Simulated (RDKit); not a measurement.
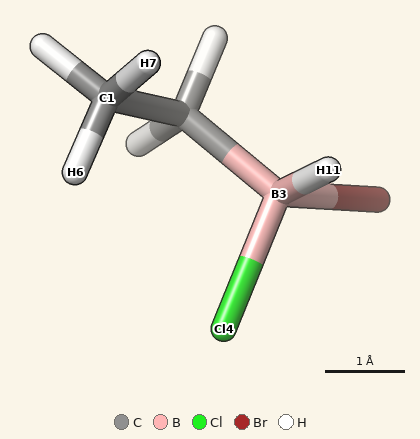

Figure 1. The starting structure (stick view, seen at a tilt; atoms are numbered from 1 in the order of the input). Bond lengths as drawn: B–Br 2.02 Å, B–C 1.63 Å, B–Cl 1.89 Å, B–H 1.20 Å, C–C 1.53 Å and C–H 1.09 to 1.10 Å.

# C2H6BBrCl (charge −1): geometry relaxation

The run: geometry relaxation of C2H6BBrCl, charge −1, SMILES CC[BH-](Cl)Br. Method and program: UFF (RDKit 2026.09.1).

The geometry comes from this level: GFN2-xTB.

Input (job.py)
```python
# UFF minimise with RDKit
import json
import numpy as np
from rdkit import Chem
from rdkit.Chem import AllChem
from rdkit.Chem import rdDetermineBonds

mol = Chem.MolFromXYZFile("mol.xyz")
rdDetermineBonds.DetermineBonds(mol, charge=-1)
print("perceived SMILES:", Chem.MolToSmiles(Chem.RemoveHs(mol)))
symbols = [a.GetSymbol() for a in mol.GetAtoms()]
start = mol.GetConformer().GetPositions().copy()

ff = AllChem.UFFGetMoleculeForceField(mol)
e0 = ff.CalcEnergy()
print(f"start   E = {e0:.5f} kcal/mol")
path, flag, n = [], 1, 0
while flag and n < 2000:
    flag = ff.Minimize(maxIts=20, forceTol=0.0001)
    n += 20
    path.append((n, ff.CalcEnergy(), mol.GetConformer().GetPositions().tolist()))
    print(f"{n:5d}   E = {path[-1][1]:.5f} kcal/mol")
print("converged" if flag == 0 else "iteration limit reached")
final = mol.GetConformer().GetPositions()
for a, p in zip(symbols, final):
    print(f"{a:<2} {p[0]:11.5f} {p[1]:11.5f} {p[2]:11.5f}")
print(f"energy gained {e0 - path[-1][1]:.4f} kcal/mol")
json.dump(dict(symbols=symbols, start=start.tolist(), start_energy=e0, energy=path[-1][1], final=final.tolist(), path=path, success=flag == 0), open("results.json", "w"))
```

File mol.xyz
```
11

C      0.050940    -0.855000     1.102240
C      0.308020     0.438250     0.330430
B     -0.151390     0.357790    -1.230340
Cl    -2.031120     0.156820    -1.314130
Br     0.376810     2.078080    -2.146390
H     -1.006510    -1.111940     1.056430
H      0.615820    -1.677210     0.661770
H      0.338360    -0.764220     2.152810
H     -0.212000     1.255650     0.845270
H      1.380230     0.670740     0.388600
H      0.330840    -0.548970    -1.846680
```

Hardware: 1 thread of Arm Neoverse V1, 24 GiB of memory available, shared host.

Command:
```bash
python job.py
```

Log
```
perceived SMILES: CC[B@@H-](Cl)Br
start   E = 2.72361 kcal/mol
   20   E = 0.88017 kcal/mol
   40   E = 0.86187 kcal/mol
   60   E = 0.86113 kcal/mol
   80   E = 0.86112 kcal/mol
  100   E = 0.86112 kcal/mol
  120   E = 0.86112 kcal/mol
converged
C      0.07439    -0.87474     1.06991
C      0.26767     0.45397     0.34340
B     -0.18138     0.36889    -1.20171
Cl    -2.03198     0.29275    -1.33836
Br     0.47567     1.99414    -2.18931
H     -0.99634    -1.17082     1.06743
H      0.67889    -1.67356     0.58901
H      0.40627    -0.77007     2.12433
H     -0.32299     1.24349     0.85532
H      1.34096     0.73629     0.39261
H      0.28885    -0.60034    -1.71261
energy gained 1.8625 kcal/mol
```

Trajectory as extended XYZ (Å, eV, eV/Å), 6 frames, from step=20 to step=120
```
11
Properties=species:S:1:pos:R:3 step=20 energy=0.03817
C     0.0611   -0.8709    1.0738
C     0.2767    0.4510    0.3408
B    -0.1718    0.3678   -1.2051
Cl   -2.0196    0.2390   -1.3476
Br    0.4340    2.0247   -2.1731
H    -1.0175   -1.1366    1.0935
H     0.6334   -1.6887    0.5849
H     0.4171   -0.7702    2.1206
H    -0.2982    1.2535    0.8525
H     1.3559    0.7122    0.3857
H     0.3290   -0.5818   -1.7260
11
Properties=species:S:1:pos:R:3 step=40 energy=0.03737
C     0.0741   -0.8745    1.0701
C     0.2683    0.4538    0.3432
B    -0.1812    0.3688   -1.2023
Cl   -2.0322    0.2901   -1.3373
Br    0.4741    1.9958   -2.1894
H    -0.9969   -1.1695    1.0676
H     0.6773   -1.6743    0.5885
H     0.4052   -0.7706    2.1253
H    -0.3210    1.2444    0.8549
H     1.3416    0.7358    0.3929
H     0.2909   -0.5998   -1.7135
11
Properties=species:S:1:pos:R:3 step=60 energy=0.03734
C     0.0741   -0.8746    1.0700
C     0.2679    0.4539    0.3434
B    -0.1812    0.3689   -1.2017
Cl   -2.0317    0.2916   -1.3385
Br    0.4748    1.9947   -2.1890
H    -0.9968   -1.1701    1.0679
H     0.6780   -1.6738    0.5888
H     0.4064   -0.7702    2.1242
H    -0.3225    1.2437    0.8552
H     1.3413    0.7358    0.3925
H     0.2897   -0.5999   -1.7128
11
Properties=species:S:1:pos:R:3 step=80 energy=0.03734
C     0.0744   -0.8747    1.0699
C     0.2677    0.4540    0.3434
B    -0.1814    0.3689   -1.2017
Cl   -2.0320    0.2927   -1.3384
Br    0.4756    1.9942   -2.1893
H    -0.9964   -1.1708    1.0675
H     0.6789   -1.6736    0.5890
H     0.4062   -0.7701    2.1243
H    -0.3230    1.2435    0.8553
H     1.3410    0.7362    0.3926
H     0.2889   -0.6003   -1.7126
11
Properties=species:S:1:pos:R:3 step=100 energy=0.03734
C     0.0744   -0.8747    1.0699
C     0.2677    0.4540    0.3434
B    -0.1814    0.3689   -1.2017
Cl   -2.0320    0.2928   -1.3384
Br    0.4757    1.9941   -2.1893
H    -0.9963   -1.1708    1.0674
H     0.6789   -1.6736    0.5890
H     0.4063   -0.7701    2.1243
H    -0.3230    1.2435    0.8553
H     1.3410    0.7363    0.3926
H     0.2888   -0.6003   -1.7126
11
Properties=species:S:1:pos:R:3 step=120 energy=0.03734
C     0.0744   -0.8747    1.0699
C     0.2677    0.4540    0.3434
B    -0.1814    0.3689   -1.2017
Cl   -2.0320    0.2928   -1.3384
Br    0.4757    1.9941   -2.1893
H    -0.9963   -1.1708    1.0674
H     0.6789   -1.6736    0.5890
H     0.4063   -0.7701    2.1243
H    -0.3230    1.2435    0.8553
H     1.3410    0.7363    0.3926
H     0.2888   -0.6003   -1.7126
```

Summary

- outcome: converged
- total energy: 0.001372 hartree
- peak memory: 0.075 GiB

The RDKit run behind this (11 atoms in its input) took 0.2 s of wall time on one thread of Arm Neoverse V1. The machine was shared with other jobs.
